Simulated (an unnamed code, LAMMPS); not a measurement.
# Liquid Al2O3 at 3000 K (125 atoms): cheaper and dearer calculations compared, part 2 of 3

One fixed geometry of liquid Al2O3 at 3000 K (125 atoms) is solved on a ladder of settings. A setting counts as converged where the r.m.s. difference of forces stays under 1 % of the r.m.s. force.

unnamed code; Kohn-Sham DFT, PBE, PAW (set soft_2), plane waves.

The cell: 50 Al and 75 O. The starting topology of bonds comes from the classical model. Sampling is at Γ alone, for a cell whose shortest periodic width is 12 Å.

So far. Step 4 (Cutoff 600 eV): Forces differ from the reference by 0.85 meV/Å r.m.s., 0.029 % of their size, well within a tolerance of 1 %; the energy by -3.7 meV/atom. It took 27 s and 12 cycles; the reference's time can't be set against it, since the two runs asked for unlike analyses. Step 5 (Dispersion D3(BJ)): Forces differ from the reference by 6.8 meV/Å r.m.s., 0.23 % of their size; the pressure by -2.2 GPa.

### Step 6. Cutoff 250 eV

The basis is cut, and this run measures the price in accuracy. It goes from 420 to 250 eV.

This step: Kohn-Sham DFT, PBE, PAW (set soft_2), plane waves (unnamed code).

Input file input.yaml:

```yaml
crystal:
  lattice:
    - [11.5042, 0.0, 0.0]
    - [0.0, 11.5042, 0.0]
    - [0.0, 0.0, 11.5042]
  atoms:
    [... the 125 atom lines of step 3 ...]
kpoints:
  mp_grid: { grid: [1, 1, 1] }
hamiltonian:
  xc: pbe
scf:
  occupations: { method: fermi_dirac, width: 0.05 }
output:
  forces: true
  stress: true
  populations: true
  dos:
    method: { smearing: { sigma: 0.15 } }
    de: 0.1
    projected: { site_lists: { Al: [Al], O: [O] } }
  eigenvalues: true
basis:
  ecutwfc: "250 eV"
```

On the command line:

```bash
$ dft run input.yaml --threads 8 --pin off --max-ram 15872MiB --backend cpu --events-out ev --progress --plain --runs-dir out
```

Numbers of over 12 decimals in the logs are rounded to 6 here.

The log of the run:

```text
Warning: basis.ecutwfc = 250 eV is below the records' recommended 420 eV, and the density's cutoff is lower with it unless basis.ecutrho_ratio is high enough to keep the records' density cutoff: compare with a run at a higher cutoff
[...]
Crystal: 125 atoms, lattice volume = 1522.542 Å³
Basis set: ecut = 250 eV, 13613 PW (Γ), exchange–correlation on 120×120×120 points (8 copies of the dense FFT grid, shifted against one another)
Bands: 425, of which v1, the nominal top of the filled ones, is band 300 counted from 1 (299 counted from 0)
Symmetry: 1 space group operations
[...]
k-points: 1
[...]
SCF iter   1: F=—  HF=-69373.798468 eV  |F-HF|=—  |Δ(HF+E_count)|=         —  Δρ=5.29e-2  dr2=1.40e1  ethr=1.77e-3  ⟨swp⟩=6.0  Hψ=1893  notcnv=0  defer=41
[...]
SCF iter  13: F=-69370.968540 eV  HF=-69370.968540 eV  |F-HF|=2.24e-8  |Δ(HF+E_count)|=   6.48e-9  Δρ=1.34e-6  dr2=2.71e-8  ethr=1.67e-11  ⟨swp⟩=14.0  Hψ=2159  notcnv=0
SCF 1 converged in 13 iterations: F = -69370.968540 eV  dr2 = 2.71e-8
[...]
SCF converged after 13 iterations
Free energy (F): -69370.968540 eV
[...]
Internal energy: -69370.960247 eV  (E = F + TS)
E sigma→0 (E₀):  -69370.964393 eV
Entropy (-TS):   -0.008293 eV (-0.066 meV/atom)
Fermi energy:    5.741369 eV
[...]
--- Forces (eV/Å), atoms counted from 1 ---
  atom   1  Al     1.49875220     1.73877862    -3.32170543
  atom   2  Al    -1.16357881     3.28776788     0.24939365
  atom   3  Al     1.33404293    -4.02279204     0.07519376
  atom   4  Al    -2.36332476     3.57289671     3.31933461
  atom   5  Al    -0.49219904    -2.64078401     1.74459966
  atom   6  Al    -8.59150121    -1.14220623     0.29963445
  atom   7  Al    -0.79822800     1.60623476    -1.83001614
  atom   8  Al     1.61862407    -0.30241485    -2.35208318
  atom   9  Al     0.71173681     4.17686668     5.74687124
  atom  10  Al    -1.82443853     1.18657573     1.42043572
  atom  11  Al    -2.05658402     1.38499852     1.16678032
  atom  12  Al     1.87344721     7.12223735     1.53972695
  atom  13  Al    -2.04648058    -0.26527407     0.08395113
  atom  14  Al     0.01014903     0.06560679     3.56533178
[...]
atom 124  O     -0.79093057    -1.49324252     0.04079865
  atom 125  O      1.75508905    -0.42427818    -0.35393062
  max |Σ_I F_I| component: 3.95e-3 eV/Å
--- Stress (GPa, compression-positive) ---
        9.419309       1.636514       2.802203
        1.636517       9.597821      -0.532136
        2.802211      -0.532131      11.533150
  P = ⅓ Tr σ = 10.1834 GPa (101.834 kbar)
--- Band table (eV) ---
[...]
--- Löwdin populations: 125 sites ---
  site symbol       q [e]
     0     Al      1.6460
     1     Al      1.6508
     2     Al      1.6274
[...]
124      O      6.8060
  spilling = 0.007700 (of n_electrons = 600.000000)
```

The job ended after 9.9 s (8 threads of Arm Neoverse V2, shared host; peak memory 1.2 GiB).

The program notes that the cutoff lies under the one recommended for these potentials.

Forces differ from the reference by 212 meV/Å r.m.s., 7.2 % of their size, far over a tolerance of 1 %; the energy by +1164 meV/atom, the pressure by +2.2 GPa and the gap by -0.071 eV. The setting is coarser than the default on purpose.

### Step 7. Functional LDA

LDA has no gradient correction and tends to overbind.

This step: Kohn-Sham DFT, LDA, PAW (set soft_2), plane waves (unnamed code).

input.yaml, as its differences from that of step 6:

```diff
@@ -10,3 +10,3 @@
 hamiltonian:
-  xc: pbe
+  xc: lda
 scf:
@@ -22,3 +22 @@
   eigenvalues: true
-basis:
-  ecutwfc: "250 eV"
```

The log of the run:

```text
[...]
Crystal: 125 atoms, lattice volume = 1522.542 Å³
Basis set: ecut = 420 eV, 29711 PW (Γ)
Bands: 425, of which v1, the nominal top of the filled ones, is band 300 counted from 1 (299 counted from 0)
Symmetry: 1 space group operations
[...]
k-points: 1
[...]
SCF iter   1: F=—  HF=-67381.895798 eV  |F-HF|=—  |Δ(HF+E_count)|=         —  Δρ=1.44e-2  dr2=3.16e0  ethr=1.77e-3  ⟨swp⟩=6.0  Hψ=1908  notcnv=0  defer=45
[...]
SCF iter  11: F=—  HF=-67380.990370 eV  |F-HF|=—  |Δ(HF+E_count)|=   1.17e-7  Δρ=4.29e-6  dr2=3.27e-7  ethr=3.87e-10  ⟨swp⟩=2.0  Hψ=537  notcnv=0  defer=115
SCF iter  12: F=-67380.990370 eV  HF=-67380.990370 eV  |F-HF|=1.84e-8  |Δ(HF+E_count)|=   1.94e-8  Δρ=1.89e-6  dr2=7.35e-8  ethr=1.67e-11  ⟨swp⟩=14.0  Hψ=2226  notcnv=0
SCF 1 converged in 12 iterations: F = -67380.990370 eV  dr2 = 7.35e-8
[...]
SCF converged after 12 iterations
Free energy (F): -67380.990370 eV
[...]
Internal energy: -67380.983397 eV  (E = F + TS)
E sigma→0 (E₀):  -67380.986884 eV
Entropy (-TS):   -0.006973 eV (-0.056 meV/atom)
Fermi energy:    5.358536 eV
[...]
Σ components = -67380.990370   (vs F -67380.990370, Δ=0.00e0)
--- Forces (eV/Å), atoms counted from 1 ---
  atom   1  Al     1.18269970     1.20266899    -3.34822892
  atom   2  Al    -1.14382379     2.83102311     0.45430284
  atom   3  Al     1.22779655    -3.17057059     0.02139504
  atom   4  Al    -2.65821932     3.92774541     3.25367726
[...]
atom 125  O      1.94325434    -0.31540016    -0.51272180
  max |Σ_I F_I| component: 1.34e-4 eV/Å
--- Stress (GPa, compression-positive) ---
       -0.687138       1.730639       2.464727
        1.730639      -0.374269      -0.354073
        2.464727      -0.354072       1.700438
  P = ⅓ Tr σ = 0.2130 GPa (2.130 kbar)
--- Band table (eV) ---
[...]
--- Löwdin populations: 125 sites ---
  site symbol       q [e]
     0     Al      1.7097
     1     Al      1.7321
     2     Al      1.7013
[...]
124      O      6.7480
  spilling = 0.009259 (of n_electrons = 600.000000)
```

It took 16 s on 8 threads; peak memory 1.9 GiB; 2 min of CPU time.

Forces differ from the reference by 190 meV/Å r.m.s., 6.4 % of their size; the pressure by -7.7 GPa and the gap by -0.052 eV.

### Step 8. Functional HSE06

HSE06 mixes in a quarter of exact exchange at short range, which counters self-interaction, at a higher cost.

This step: Kohn-Sham DFT, HSE06, PAW (set soft_2), plane waves (unnamed code).

input.yaml, the sections that differ from step 7:

```yaml
hamiltonian:
  xc: hse06
output:
  forces: true
  stress: true
  populations: intrinsic
  dos:
    method: { smearing: { sigma: 0.1 } }
    de: 0.1
    projected: { site_lists: { Al: [Al], O: [O] } }
  eigenvalues: true
# crystal, kpoints, scf: as in step 7
```

The log of the run:

```text
Warning: output.stress: scf.convergence.dr2_threshold = 1e-7 eV (the SCF's general default) is looser than the 1.6e-9 eV advised for a printed stress (1e-10 eV for each atom of the cell: 125, of which 16 are counted). What an SCF threshold leaves in a stress goes as its square root, and in the free energy as the threshold itself, and one threshold admits the most on a small cell: [...]
Warning: output.stress: scf.exx.energy_threshold = 1e-6 eV is looser than the 1.6e-7 eV advised for a stress under a hybrid functional (1e-8 eV for each atom of the cell: 125, of which 16 are counted). Every SCF of the exchange loop can meet its threshold on dr2 while the loop round them stops early: [...]
exact exchange: scf.exx.singularity resolves to wigner_seitz, which cuts the screened interaction at the faces of the exchange supercell's Wigner-Seitz cell, so that each pair interacts once, at the shortest of its separations (the periodic images that this leaves out come, [...]
[...]
Crystal: 125 atoms, lattice volume = 1522.542 Å³
Basis set: ecut = 420 eV, 29711 PW (Γ), exchange–correlation on 160×160×160 points (8 copies of the dense FFT grid, shifted against one another)
Bands: 425, of which v1, the nominal top of the filled ones, is band 300 counted from 1 (299 counted from 0)
Symmetry: 1 space group operations
[...]
k-points: 1
[...]
SCF iter   1: F=—  HF=-69516.456040 eV  |F-HF|=—  |Δ(HF+E_count)|=         —  Δρ=4.88e-3  dr2=5.85e-1  ethr=1.77e-3  ⟨swp⟩=14.0  Hψ=2437  notcnv=0
[...]
SCF iter   7: F=—  HF=-69516.389574 eV  |F-HF|=—  |Δ(HF+E_count)|=   1.25e-4  Δρ=9.71e-5  dr2=1.17e-4  ethr=7.41e-8  ⟨swp⟩=6.0  Hψ=781  notcnv=0  defer=3
SCF iter   8: F=-69516.389620 eV  HF=-69516.389615 eV  |F-HF|=5.26e-6  |Δ(HF+E_count)|=   4.08e-5  Δρ=4.33e-5  dr2=2.27e-5  ethr=1.95e-8  ⟨swp⟩=6.0  Hψ=780  notcnv=0  defer=3
SCF 1 stopped early in 8 iterations: F = -69516.389620 eV  dr2 = 2.27e-5
[...]
Exchange kernel: α = 0.2500, screened, ω = 0.2079 Å⁻¹, Wigner–Seitz truncation, v(0) = 965.0805 eV·Å³, q-mesh 1×1×1, nearest image of the exchange supercell L = 11.50 Å, pair-density grid 60×60×60, without the augmentation charges, whose exchange is taken in its separable form (sized by the pseudopotential files, [...]
Frozen-core exchange: fock
SCF iter   1: F=—  HF=-69524.890482 eV  |F-HF|=—  |Δ(HF+E_count)|=         —  Δρ=7.70e-3  dr2=1.20e0  ethr=3.78e-8  ⟨swp⟩=20.0  Hψ=3043  notcnv=5
[...]
SCF iter   7: F=—  HF=-69524.758108 eV  |F-HF|=—  |Δ(HF+E_count)|=   4.10e-3  Δρ=3.14e-4  dr2=1.36e-3  ethr=3.78e-8  ⟨swp⟩=7.0  Hψ=1427  notcnv=0  defer=3
SCF iter   8: F=-69524.757773 eV  HF=-69524.757800 eV  |F-HF|=2.68e-5  |Δ(HF+E_count)|=   3.09e-4  Δρ=3.92e-5  dr2=5.09e-5  ethr=3.78e-8  ⟨swp⟩=5.0  Hψ=1006  notcnv=0
SCF 2 stopped early in 8 iterations: F = -69524.757773 eV  dr2 = 5.09e-5
  Residual-converged pass: ⟨swp⟩=4.0  Hψ=1161  notcnv=0  max |occ|·‖R‖ = 4.5e-6 eV (tolerance 6.7e-6 eV)  dr2=5.13e-5  dr2_onsite=1.50e-6  max |Δocc| = 4.0e-14
[...]
hybrid outer 1: dexx = +2.947e-1 eV, tail = 3.17e-4 eV
[...]
Frozen-core exchange: fock
SCF iter   1: F=—  HF=-69524.755038 eV  |F-HF|=—  |Δ(HF+E_count)|=         —  Δρ=4.88e-5  dr2=3.41e-5  ethr=2.64e-7  ⟨swp⟩=19.0  Hψ=1250  notcnv=0
[...]
SCF iter   6: F=—  HF=-69524.755039 eV  |F-HF|=—  |Δ(HF+E_count)|=   4.91e-8  Δρ=1.38e-6  dr2=2.32e-8  ethr=5.10e-12  ⟨swp⟩=6.0  Hψ=1215  notcnv=0  defer=18
SCF iter   7: F=-69524.755039 eV  HF=-69524.755039 eV  |F-HF|=3.49e-10  |Δ(HF+E_count)|=   5.91e-9  Δρ=3.18e-7  dr2=1.11e-9  ethr=3.67e-12  ⟨swp⟩=5.0  Hψ=825  notcnv=0  defer=14
SCF 3 converged in 7 iterations: F = -69524.755039 eV  dr2 = 1.11e-9
[...]
hybrid outer 2: dexx = +4.291e-6 eV, tail = 4.58e-8 eV, Δε = 5.50e-3 eV (about 7.18e-5 eV left of the loop's levels), ΔF = 3.73e-3 eV/Å (tail 2.34e-4)
hybrid SCF converged: 2 outer / 15 inner (+8 warm-up), last move |dexx| = 4.29e-6 eV, tail = 4.58e-8 eV
Stability not checked: this state was not tested for a lower state beside it, because the functional holds exact exchange (a hybrid, or Hartree-Fock), whose exchange loop this test does not read (fock_operator; see scf.lower_state_search)
Free energy (F): -69524.755039 eV
Frozen-core exchange: fock
[...]
Internal energy: -69524.755039 eV  (E = F + TS)
E sigma→0 (E₀):  -69524.755039 eV
Entropy (-TS):   -0.000000 eV (-0.000 meV/atom)
Fermi energy:    5.401784 eV
[...]
Σ components = -69524.755039   (vs F -69524.755039, Δ=1.46e-11)
--- Forces (eV/Å), atoms counted from 1 ---
  atom   1  Al     1.24066057     1.25824634    -3.61241108
  atom   2  Al    -1.40369328     2.91894262     0.46661790
  atom   3  Al     1.25307432    -3.34044181    -0.03173787
  atom   4  Al    -2.60668550     4.14290815     3.41246302
[...]
atom 125  O      2.14525692    -0.38993232    -0.56189551
  max |Σ_I F_I| component: 8.77e-5 eV/Å
--- Stress (GPa, compression-positive) ---
        1.834364       1.822076       2.577074
        1.822074       2.081272      -0.335320
        2.577079      -0.335317       4.289674
  P = ⅓ Tr σ = 2.7351 GPa (27.351 kbar)
--- Band table (eV) ---
[...]
--- intrinsic populations: 125 sites ---
  site symbol       q [e]
     0     Al      1.6032
     1     Al      1.6541
     2     Al      1.6045
[...]
124      O      6.8813
  spilling = -0.000000 (of n_electrons = 600.000000)
```

Elapsed: 4.1 min, on 8 threads; peak memory 5.4 GiB.

The program notes that the exchange threshold is loose for the stress and the SCF threshold is loose for the stress.

Forces differ from the reference by 192 meV/Å r.m.s., 6.5 % of their size; the pressure by -5.2 GPa and the gap by +1.4 eV. It took 4.1 min and 23 cycles; the reference's time can't be set against it, since the two runs asked for unlike analyses.

The run gave:

- free energy: -69524.7550 eV
- free energy per atom: -556.1980 eV/atom
- SCF cycles: 23
- pressure: 2.735 GPa
- r.m.s. force component: 2.953 eV/Å
- longest force: 13.77 eV/Å
- Fermi energy: 5.402 eV
- gap (highest filled to lowest empty level): 1.948 eV

Length of the force by element and coordination:

```csv
element,coordination,atoms,mean length of the force (eV/Å),spread,least,most
Al,all,50,4.74,2.86,1.03,13.2
Al,2,1,9.07,0,9.07,9.07
Al,3,20,4.75,2.77,1.03,10.8
Al,4,26,4.61,2.86,1.03,13.2
Al,5,3,4.36,2.87,1.52,8.30
O,all,75,4,2.67,0.765,13.8
O,1,3,2.74,1.24,1.30,4.32
O,2,38,4.28,3.19,0.765,13.8
O,3,34,3.80,2.00,0.819,10.3
```

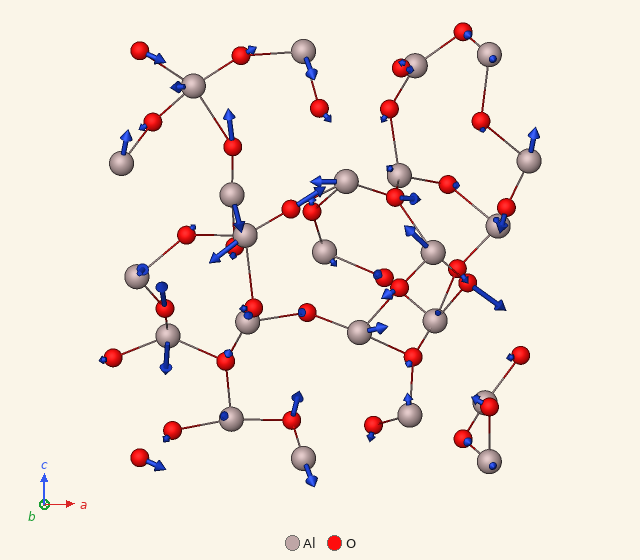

Forces as arrows; the longest in the cell is 13.8 eV/Å. Drawn is a slice 4 Å thick, seen along the normal of the ac plane. Bonds to atoms that aren't drawn are left out.

Intrinsic-atomic-orbital charges by element and coordination:

```csv
element,coordination,atoms,mean charge (e),spread,least,most
Al,all,50,1.40,0.037,1.30,1.51
Al,2,1,1.39,0,1.39,1.39
Al,3,20,1.41,0.042,1.36,1.51
Al,4,26,1.39,0.0283,1.30,1.43
Al,5,3,1.36,0.0326,1.34,1.41
O,all,75,-0.931,0.0312,-0.990,-0.862
O,1,3,-0.940,0.051,-0.983,-0.868
O,2,38,-0.938,0.0278,-0.990,-0.884
O,3,34,-0.923,0.0305,-0.988,-0.862
```

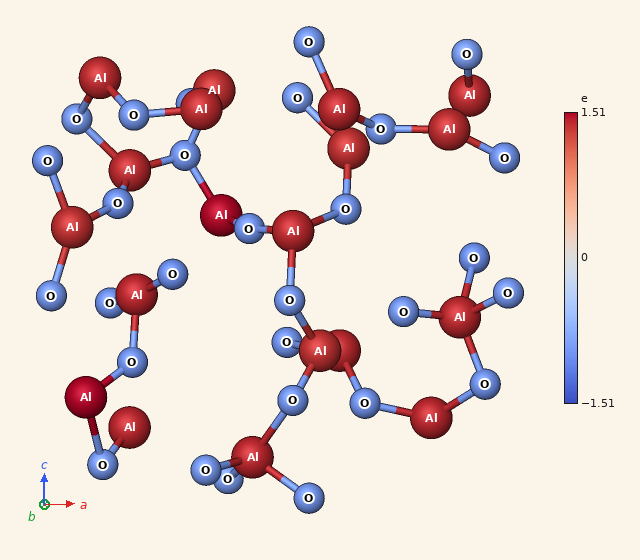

Atoms coloured by intrinsic-atomic-orbital charge. Drawn is a slice 4 Å thick, seen along the normal of the ac plane.

States in the cell by windows of 1 eV, zero at the Fermi level; the larger projections on atomic orbitals stand beside the total:

```csv
from (eV),to (eV),total,O p,Al p,Al s
-14,-11,0.0,0.0,0.0,0.0
-11,-10,5.8,4.5,0.4,0.8
-10,-9,25.1,19.0,2.1,3.3
-9,-8,39.3,30.8,3.8,3.6
-8,-7,50.5,40.7,5.7,2.8
-7,-6,62.2,52.1,6.7,1.7
-6,-5,66.7,58.0,5.6,1.2
-5,-4,65.4,58.9,3.9,0.8
-4,-3,70.4,65.1,3.0,0.6
-3,-2,42.2,39.7,1.2,0.3
-2,-1,19.9,18.6,0.6,0.1
-1,0,2.6,2.4,0.1,0.0
0,1,1.1,0.1,0.1,0.6
1,2,1.1,0.1,0.2,0.6
2,3,9.7,1.9,3.4,3.0
3,4,16.0,3.0,6.0,4.6
4,5,25.5,4.3,11.8,5.5
```

Between -25 and -14 eV lie 150 more states.

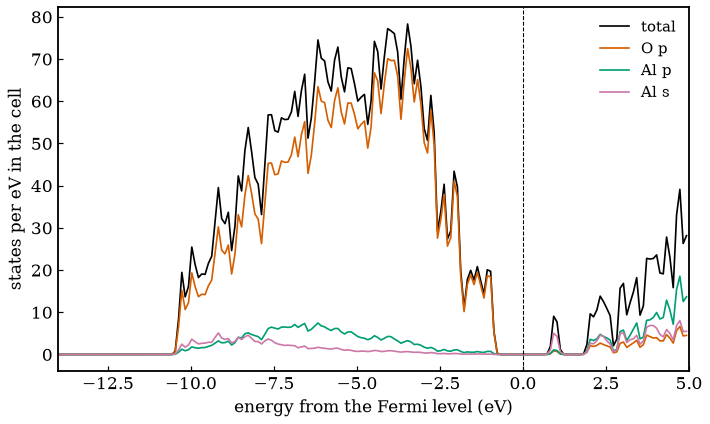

Total and projected density of states, with the broadening of the input.

The levels nearest the highest filled one (over half full), pooled over k-points and spins:

```csv
level less the highest filled one (eV),occupation
-0.515,2
-0.381,2
-0.328,2
-0.165,2
-0.0404,2
0,2
1.95,0
3.04,0
3.25,0
3.39,0
3.57,0
3.93,0
```

### Step 9. Support functions high

With localised support functions most steps grow linearly with size, though the diagonalisation grows faster unless the density matrix is cut; this run measures error and cost at this size. Besides, the program derives a nominal cutoff of 631 eV for this run, against the reference's 420.

This step: Kohn-Sham DFT, PBE, PAW (set soft_2), localised support functions (high) (unnamed code).

input.yaml, the sections that differ from step 8:

```yaml
hamiltonian:
  xc: pbe
scf:
  occupations: { method: fermi_dirac, width: 0.05 }
  eigensolver: { kind: { support_functions: { accuracy: high } } }
  max_iter: 150
output:
  forces: true
  stress: true
  populations: true
  dos:
    method: { smearing: { sigma: 0.15 } }
    de: 0.1
    projected: { site_lists: { Al: [Al], O: [O] } }
  eigenvalues: true
# crystal, kpoints: as in step 8
```

The log of the run:

```text
Warning: scf.eigensolver.kind.support_functions: disabling space-group detection — the functions' gradient is summed over unrotated k-points, so no spatial operation reduces the k-mesh or symmetrises the density; time reversal is kept, so that k and −k are solved as one point where they differ and the mesh holds both, and exact exchange and, on two spinor components, a DFT+U term hold to it where the run has them: [...]
Warning: basis.ecutwfc = 631 eV, auto-derived: no grid that the accuracy of the support functions lays serves the files at the lower one that their records recommend; a deck with other species or settings can derive another value
settings of this run that can trade accuracy for cost: scf.eigensolver.kind.support_functions [...]
[...]
Crystal: 125 atoms, lattice volume = 1522.542 Å³
Basis set: ecut = 631 eV, 54891 PW (Γ), exchange–correlation on 240×240×240 points (8 copies of the dense FFT grid, shifted against one another)
Bands: 360, of which v1, the nominal top of the filled ones, is band 300 counted from 1 (299 counted from 0)
Symmetry: 1 space group operations
k-points: 1
[...]
SCF iter   1: F=—  HF=-69523.353463 eV  |F-HF|=—  |Δ(HF+E_count)|=         —  Δρ=1.37e-1  dr2=3.05e2  ethr=1.00e-1
[...]
SCF iter  18: F=—  HF=-69517.084734 eV  |F-HF|=—  |Δ(HF+E_count)|=   4.20e-4  Δρ=1.08e-6  dr2=2.59e-8  ethr=9.75e-12  κ⁻¹=2.5e-4(r=7)
SCF iter  19: F=-69517.084961 eV  HF=-69517.084961 eV  |F-HF|=3.43e-9  |Δ(HF+E_count)|=   2.27e-4  Δρ=6.64e-7  dr2=1.05e-8  ethr=4.32e-12
SCF 1 converged in 19 iterations: F = -69517.087602 eV  dr2 = 1.05e-8
[...]
output.dos: on the support functions the solved levels are converged up to 4.717 eV from the Fermi level, so that the curves end at 3.822 eV, below the run's highest bands: a larger scf.n_extra_bands or scf.max_iter (beside forces or a stress its default or more) can extend them
SCF converged after 19 iterations
[...]
Free energy (F): -69517.087602 eV
[...]
Internal energy: -69517.083137 eV  (E = F + TS)
E sigma→0 (E₀):  -69517.085369 eV
Entropy (-TS):   -0.004465 eV (-0.036 meV/atom)
Fermi energy:    5.780119 eV
[...]
Σ components = -69517.087602   (vs F -69517.087602, Δ=0.00e0)
--- Forces (eV/Å), atoms counted from 1 ---
  atom   1  Al     1.20506031     1.40563482    -3.21362999
  atom   2  Al    -1.17197136     2.96637357     0.34639999
  atom   3  Al     1.33321245    -3.41730901     0.10966812
  atom   4  Al    -2.77826953     3.88183813     3.38383333
[...]
atom 125  O      1.96099070    -0.26608533    -0.33982734
  max |Σ_I F_I| component: 3.92e-4 eV/Å
--- Stress (GPa, compression-positive) ---
        7.181383       1.741452       2.663271
        1.741451       7.295707      -0.408775
        2.663278      -0.408772       9.389399
  P = ⅓ Tr σ = 7.9555 GPa (79.555 kbar)
--- Band table (eV) ---
[...]
--- Löwdin populations: 125 sites ---
  site symbol       q [e]
     0     Al      1.6742
     1     Al      1.6917
     2     Al      1.6618
[...]
124      O      6.7748
  spilling = 0.009068 (of n_electrons = 600.000000)
[...]
```

Run time: 9 min. Hardware: 8 threads; peak memory 13 GiB; 71 min of CPU time.

The program notes that the band table was not solved further than the SCF left it and it switched symmetry off.

Keys that differ from the reference: support_functions.accuracy = "high" and scf.max_iter = 150.

Forces differ from the reference by 1.1 meV/Å r.m.s., 0.037 % of their size, well within a tolerance of 1 %; the energy by -4.8 meV/atom. It took 9 min and 19 cycles; the reference's time can't be set against it, since the two runs asked for unlike analyses.

(Part 2 of 3 ends here.)

[Logs are printed without paths, hosts, clocks, repeated set-up lines and the standing remarks that a program may print on its own settings, such as how far it seeks lower states.]

[Hosts, paths, dates, database ids (printed as entryN), source tags and the programs' standing remarks are cut or masked in the printed files.]
